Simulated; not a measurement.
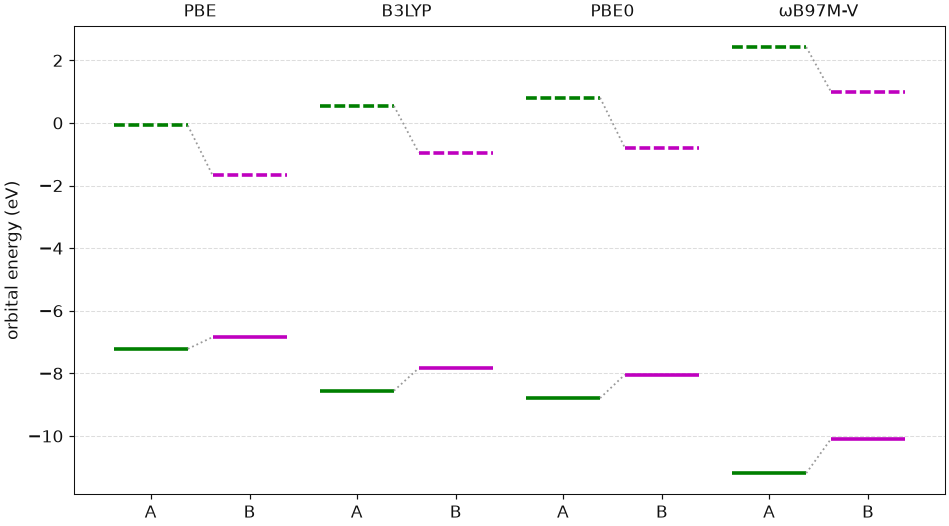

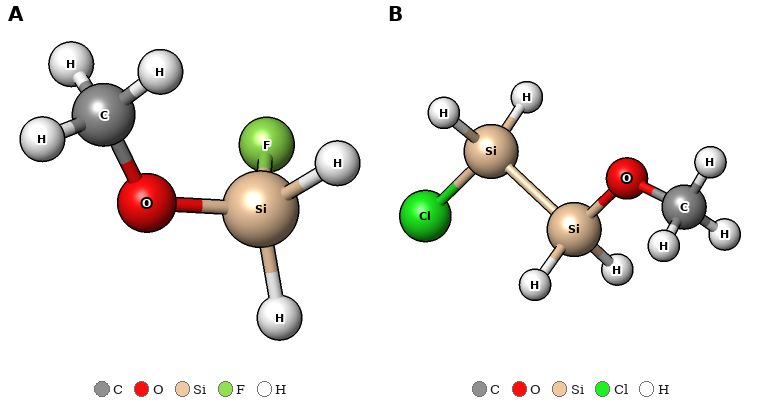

One change: A, CH₅FOSi (SMILES CO[SiH2]F), becomes B, CH₇ClOSi₂ (SMILES CO[SiH2][SiH2]Cl). F on Si is replaced by SiH₂Cl (bound through Si). HOMO (solid) and LUMO (dashed) computed in def2-TZVPP at PBE0-D4/def2-TZVP geometries, both minima by their frequencies, gas phase. Empty levels above zero depend strongly on the basis.

What does the change do to HOMO and LUMO?

PBE: the HOMO rises by 0.37 eV, the LUMO falls by 1.59 eV, and the separation goes from 7.14 to 5.17 eV. B3LYP: the HOMO rises by 0.72 eV, the LUMO falls by 1.49 eV, and the separation goes from 9.10 to 6.89 eV. PBE0: the HOMO rises by 0.75 eV, the LUMO falls by 1.60 eV, and the separation goes from 9.60 to 7.25 eV. ωB97M-V: the HOMO rises by 1.09 eV, the LUMO falls by 1.43 eV, and the separation goes from 13.61 to 11.09 eV.

Do the functionals agree on the effect?

They agree on the direction for both levels; the HOMO shift lies between 0.37 and 1.09 eV and the LUMO shift between −1.60 and −1.43 eV, while the separations themselves differ by up to 6.5 eV between functionals.

Known limits of this run: one conformer of each flexible molecule.
